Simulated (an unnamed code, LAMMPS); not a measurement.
# A ladder of settings on aqueous Li+ and HSO4-, 4.9 mol of salt per kg of water at 330 K (163 atoms), part 4 of 4

One fixed geometry of aqueous Li+ and HSO4-, 4.9 mol of salt per kg of water at 330 K (163 atoms) is solved on a ladder of settings. A setting counts as converged where the r.m.s. difference of forces stays under 1 % of the r.m.s. force.

unnamed code; Kohn-Sham DFT, PBE+D4, PAW (set soft_2), plane waves.

The cell: 61 O, 4 S, 94 H and 4 Li. The network of contacts between molecules at the start is that of the classical potential that made the cell. The concentration wasn't checked against solubility and may exceed it. The density was typed from a rule of thumb and may lie off the real one at this temperature. Only the Γ point is sampled in the main run, in a cell whose shortest periodic width is 12 Å.

So far. Step 11 (Functional PBEsol+D4): Forces differ from the reference by 120 meV/Å r.m.s., 16 % of their size; the pressure by -0.70 GPa and the gap by -0.034 eV. Step 12 (A changed input): The fault in the input: tetrahedra on support functions (support_functions.accuracy = "low" and scf.occupations.method = "tetrahedron"). The fix is to go back to the occupations of the reference.

## 15. Local order

Bonds and neighbours are counted at the geometry of the runs.

Density 1.29 g/cm³, 9.71 Å³ an atom.

g(r), total and by pair (bins of 0.2 Å):

| r (Å) | total | H-H | H-O | H-Li | H-S | O-O | O-Li |
| --- | --- | --- | --- | --- | --- | --- | --- |
| 0.90 | 2.75 | 0.00 | 6.35 | 0.00 | 0.00 | 0.00 | 0.00 |
| 1.10 | 1.76 | 0.00 | 4.08 | 0.00 | 0.00 | 0.00 | 0.00 |
| 1.30 | 0.00 | 0.00 | 0.00 | 0.00 | 0.00 | 0.00 | 0.00 |
| 1.50 | 0.47 | 0.00 | 0.32 | 0.00 | 0.00 | 0.00 | 0.00 |
| 1.70 | 1.40 | 2.52 | 1.26 | 0.00 | 0.00 | 0.00 | 0.00 |
| 1.90 | 0.67 | 0.57 | 0.76 | 0.00 | 0.88 | 0.00 | 7.12 |
| 2.10 | 0.52 | 0.86 | 0.35 | 0.00 | 0.74 | 0.00 | 3.58 |
| 2.30 | 0.61 | 1.23 | 0.18 | 0.32 | 0.00 | 0.80 | 0.00 |
| 2.50 | 0.75 | 1.09 | 0.36 | 1.82 | 0.52 | 1.15 | 0.00 |
| 2.70 | 0.93 | 0.96 | 0.59 | 2.10 | 1.39 | 1.87 | 0.00 |
| 2.90 | 0.99 | 0.66 | 1.13 | 1.42 | 1.82 | 1.29 | 0.31 |
| 3.10 | 1.06 | 0.90 | 1.31 | 0.35 | 0.53 | 1.09 | 0.00 |
| 3.30 | 1.03 | 0.77 | 1.28 | 0.62 | 0.15 | 1.15 | 1.18 |
| 3.50 | 1.11 | 0.99 | 1.31 | 0.93 | 0.41 | 0.99 | 0.84 |
| 3.70 | 1.03 | 1.11 | 0.95 | 0.74 | 1.20 | 0.89 | 1.68 |
| 3.90 | 1.09 | 1.17 | 1.05 | 0.97 | 1.09 | 0.93 | 1.37 |
| 4.10 | 1.16 | 1.36 | 0.94 | 1.19 | 1.98 | 1.07 | 1.69 |
| 4.30 | 0.96 | 0.95 | 0.94 | 1.63 | 1.35 | 0.88 | 0.84 |
| 4.50 | 0.94 | 0.88 | 0.99 | 0.66 | 1.23 | 0.90 | 1.67 |
| 4.70 | 0.99 | 0.86 | 1.07 | 1.23 | 1.45 | 0.87 | 1.05 |
| 4.90 | 1.06 | 1.19 | 1.00 | 1.05 | 0.63 | 1.09 | 0.75 |
| 5.10 | 1.00 | 1.00 | 1.01 | 0.84 | 0.83 | 1.10 | 0.49 |
| 5.30 | 0.97 | 0.97 | 0.90 | 0.89 | 1.44 | 1.11 | 1.01 |
| 5.50 | 0.98 | 0.92 | 1.04 | 1.21 | 0.60 | 1.01 | 0.69 |
| 5.70 | 1.04 | 0.96 | 1.09 | 1.04 | 0.98 | 1.13 | 0.79 |

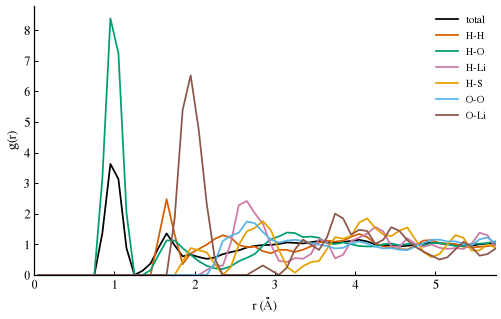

Pair distribution functions, lightly smoothed.

Bonds by pair of elements; cutoffs follow the first minimum of g(r), held within bounds set by covalent radii, and pairs that aren't listed don't count as bonded:

| pair A-B | cutoff (Å) | bonds | mean length (Å) | spread (Å) | shortest (Å) | B about A | A about B |
| --- | --- | --- | --- | --- | --- | --- | --- |
| H-O | 1.21 | 94 | 0.999 | 0.007 | 0.947 | 1 | 1.54 |
| O-Li | 2.58 | 16 | 1.98 | 0.096 | 1.88 | 0.262 | 4 |
| O-S | 2.02 | 16 | 1.47 | 0.056 | 1.41 | 0.262 | 4 |

How many atoms have how many bonded neighbours:

| element | mean | 1 | 2 | 3 | 4 |
| --- | --- | --- | --- | --- | --- |
| H | 1 | 94 | 0 | 0 | 0 |
| Li | 4 | 0 | 0 | 0 | 4 |
| O | 2.07 | 6 | 45 | 10 | 0 |
| S | 4 | 0 | 0 | 0 | 4 |

Hydrogen bonds between water molecules (O–O under 3.5 Å, H–O···O angle under 30°):

| hydrogen bonds to other water | molecules |
| --- | --- |
| 0 | 3 |
| 1 | 5 |
| 2 | 13 |
| 3 | 17 |
| 4 | 7 |

First shells of the ions:

| ion | count | shell | mean number |
| --- | --- | --- | --- |
| Li | 4 | water O within 2.7 A | 2.5 |

Counting bonds as in the table, all H atoms have 1, all Li atoms have 4, 74 % of O atoms have 2 and all S atoms have 4 bonded neighbours. The 45 water molecules hold 2.44 hydrogen bonds each to other water on average, with a mean O–O distance of 2.81 Å. Ion shells in this frame: Li 2.5 (water O within 2.7 Å).

The surroundings of S20, which bears the longest force, nearest first, numbered as they follow in the input and with coordinates relative to it.

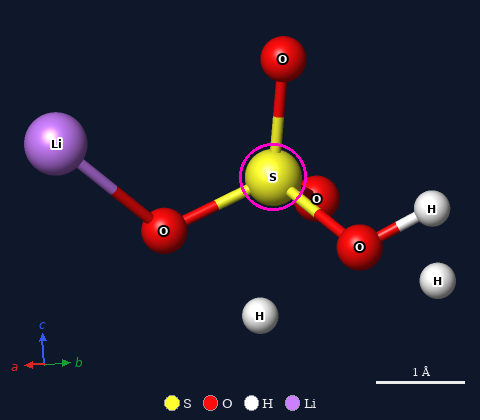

The atoms of the table, within 2.8 Å (arrows a, b, c point along x, y, z); some may hide others; the central atom is ringed.

| atom | x | y | z | distance (Å) | bonds | Löwdin charge (e) | Fx | Fy | Fz (eV/Å) |
| --- | --- | --- | --- | --- | --- | --- | --- | --- | --- |
| S20 | 0.00 | 0.00 | 0.00 | 0.00 | 4 | 2.55 | 1.97 | 4.06 | 0.78 |
| O21 | 0.92 | -0.92 | -0.55 | 1.41 | 2 | -0.79 | 1.69 | -2.34 | -1.03 |
| O22 | -1.35 | -0.34 | -0.28 | 1.42 | 1 | -0.74 | -3.98 | -1.29 | 0.16 |
| O23 | 0.29 | 0.43 | 1.35 | 1.45 | 2 | -0.81 | -0.28 | -0.49 | 1.24 |
| O19 | 0.24 | 1.32 | -0.85 | 1.59 | 2 | -0.70 | 1.59 | -1.43 | -1.76 |
| H24 | -0.19 | 2.06 | -0.44 | 2.12 | 1 | 0.41 | -1.52 | 1.80 | 1.04 |
| H153 | -1.50 | -1.32 | -1.59 | 2.55 | 1 | 0.38 | -0.37 | -0.30 | -0.68 |
| Li163 | 2.41 | -1.35 | 0.52 | 2.81 | 4 | 0.76 | 0.80 | -0.18 | -0.34 |
| H35 | -2.47 | 0.51 | -1.30 | 2.84 | 1 | 0.39 | -0.70 | 0.40 | -0.44 |

The column of bonds counts only the pairs H-O within 1.21 Å, O-Li within 2.58 Å, O-S within 2.02 Å; other neighbours, such as metal atoms beside each other in a compound, aren't counted, and periodic images can show an atom twice.

## 16. What came out

* free energy per atom: -248.8105 eV/atom
* pressure: 0.4325 GPa
* r.m.s. force component: 0.7706 eV/Å
* gap (highest filled to lowest empty level): 3.885 eV
* wall time of the 9 DFT runs: 5.8 min

In words: Tightening the reference moves its forces by 1.0 % with a cutoff of 600 eV, 0.12 % with the k-mesh 2×2×2 and 0.0014 % with the preset high at the same cutoff, so it isn't converged in the basis. Of the other numerical variants, support functions medium (1.5 %) lies over 1 %. Functional revPBE+D4 (8.3 %) and functional PBE0+D4 (50 %) is in doubt, since the dispersion model switches parameters near this geometry. Among the changes of functional, dispersion, potentials or spin set against this reference that can be judged, functional PBEsol+D4 moves the forces most, by 120 meV/Å r.m.s. (16 %). Left aside here: functional PBE0+D4 (388 meV/Å) and functional revPBE+D4 (64 meV/Å). At 163 atoms the run with support functions medium takes roughly 7.5 times the time of plane waves (whose run also made extra analyses, so the like-for-like ratio is larger), in 13 SCF cycles against 9. In energy the support functions at preset levels lie below plane waves at 420 eV. Their grid holds more waves than that cutoff, so part of the difference is likely the reference's own basis error.

The highest filled and lowest empty levels differ by 3.88 eV (at Γ alone); a semilocal functional tends to put such gaps too low. In a disordered cell it changes from sample to sample and from frame to frame. Counting bonds as in the table, all H atoms have 1, all Li atoms have 4, 74 % of O atoms have 2 and all S atoms have 4 bonded neighbours. The 45 water molecules hold 2.44 hydrogen bonds each to other water on average, with a mean O–O distance of 2.81 Å.

What to keep in mind: The force components of 0.77 eV/Å r.m.s. hold both thermal displacement and the mismatch between the potential that made the cell and DFT, above all in bond lengths inside molecules. The program warns that the dispersion model switches its C6 values near this geometry, which can put artefacts into forces and pressure. The pressure of a single frame lacks the kinetic term.

Wall times in the study that this comes from, which may hold more runs than are used here (Li4H94S4O61, 163 atoms), on shared hosts:

| program | run | level | k-mesh | cutoff | hardware | runs | wall time |
| --- | --- | --- | --- | --- | --- | --- | --- |
| unnamed code | SCF and DOS | PBE+D4 | 1×1×1 | 420 eV | 8 threads of Intel Xeon Platinum 8488C (Sapphire Rapids) | 2 | 10 to 11 s each |
| unnamed code | SCF and DOS | PBE+D4 | 1×1×1 | 600 eV | 8 threads of Intel Xeon Platinum 8488C (Sapphire Rapids) | 1 | 14 s |
| unnamed code | SCF and DOS | PBE+D4, medium-accuracy support functions | 1×1×1 | 464 eV | 8 threads of Intel Xeon Platinum 8488C (Sapphire Rapids) | 1 | 76 s |
| unnamed code | SCF and DOS | PBE0+D4 | 1×1×1 | 420 eV | 8 threads of Intel Xeon Platinum 8488C (Sapphire Rapids) | 1 | 1.9 min |
| unnamed code | SCF and DOS | revPBE+D4 | 1×1×1 | 420 eV | 8 threads of Intel Xeon Platinum 8488C (Sapphire Rapids) | 1 | 9.6 s |
| unnamed code | SCF and DOS | PBE+D4 | 2×2×2 | 420 eV | 8 threads of Intel Xeon Platinum 8488C (Sapphire Rapids) | 1 | 68 s |
| unnamed code | SCF and DOS | PBE+D4 | 1×1×1 | 1240 eV | 8 threads of Intel Xeon Platinum 8488C (Sapphire Rapids) | 1 | 38 s |
| unnamed code | SCF and DOS | PBEsol+D4 | 1×1×1 | 420 eV | 8 threads of Intel Xeon Platinum 8488C (Sapphire Rapids) | 1 | 9.5 s |
| unnamed code | SCF (ended with an error) | PBE+D4, low-accuracy support functions | – | – | 8 threads of Intel Xeon Platinum 8488C (Sapphire Rapids) | 1 | 0.02 s |

[Hosts, paths, dates, database ids (printed as entryN), source tags and the programs' standing remarks are cut or masked in the printed files.]
